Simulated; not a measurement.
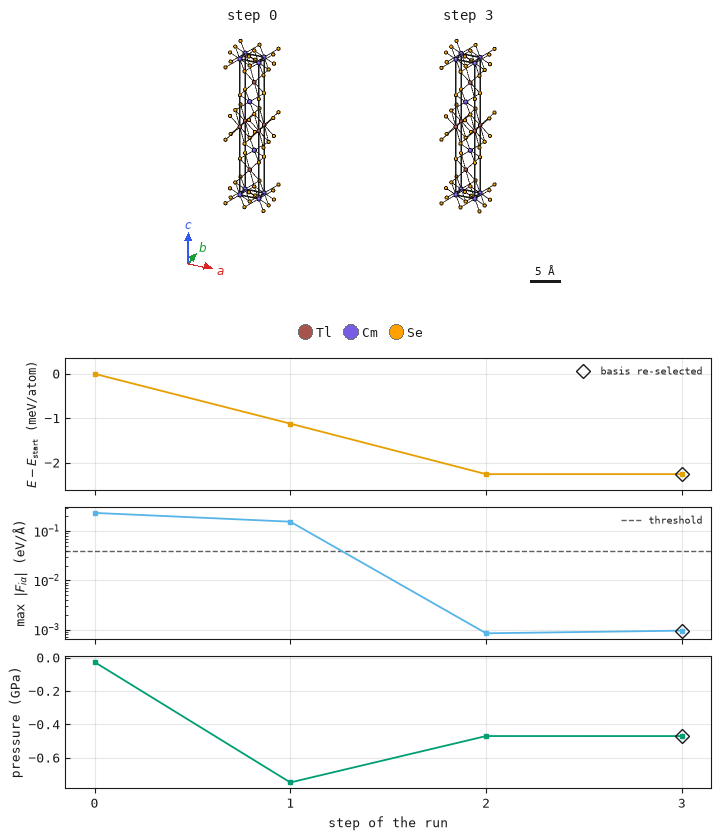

First and last geometry of a relaxation of crystalline CmTlSe2 (built on the NaFeO2 type) (coarse preliminary run), with the history of the run. A ball-and-stick model of the conventional cell (3 times the calculation's cell), seen slightly off an axis. Lengths and directions refer to the drawn axes.

Case: volume 31.149 Å^3/atom.

These are results of an electronic-structure code, DFT PBE, scalar-relativistic, plane waves, PAW, not measurements. Settings: plane-wave cutoff 420 eV; k-point mesh 6 × 6 × 6; occupations gaussian; smearing width 0.05 eV; collinear spin; cell relaxed at fixed volume; force threshold 0.04 eV/Å; at most 40 steps.

### Read the history and describe the run.

It converged. The largest moves relative to the cell, 0.038 Å, are those of Se atoms. Cm and Tl stay in place. The drawn cell changes at constant volume: a = b 4.288 → 4.293 Å (+0.1 %), c 23.472 → 23.419 Å (−0.2 %). Some distances before and after: Se–Tl 3.408 → 3.381 Å, Cm–Se 2.932 → 2.952 Å. The space group stays R-3m (No. 166). After 2 accepted moves (3 points after the start) the energy has fallen by 2.3 meV per atom. Largest force component: 0.23 eV/Å at the start, 0.00095 eV/Å at the end. Pressure: −0.03 GPa at the start and −0.47 GPa at the end. At 1 point the geometry stayed and the basis and grid were re-selected for the new cell (energy shift of less than 0.05 meV per atom at most each time). The run may lie on a higher electronic state than the lowest, so the end point isn't shown to be the ground-state structure. The run took 82 s on 2 threads of Arm Neoverse N1, with other jobs on the host, peak memory 0.62 GiB.

```json
{"step": "0", "E − E(0), meV/atom": "0.00", "largest force component, eV/Å": "0.2338", "pressure, GPa": "-0.03", "note": ""}
{"step": "1", "E − E(0), meV/atom": "-1.12", "largest force component, eV/Å": "0.1551", "pressure, GPa": "-0.75", "note": ""}
{"step": "2", "E − E(0), meV/atom": "-2.25", "largest force component, eV/Å": "0.0008", "pressure, GPa": "-0.47", "note": ""}
{"step": "3", "E − E(0), meV/atom": "-2.25", "largest force component, eV/Å": "0.0010", "pressure, GPa": "-0.47", "note": "same geometry, new basis"}
```
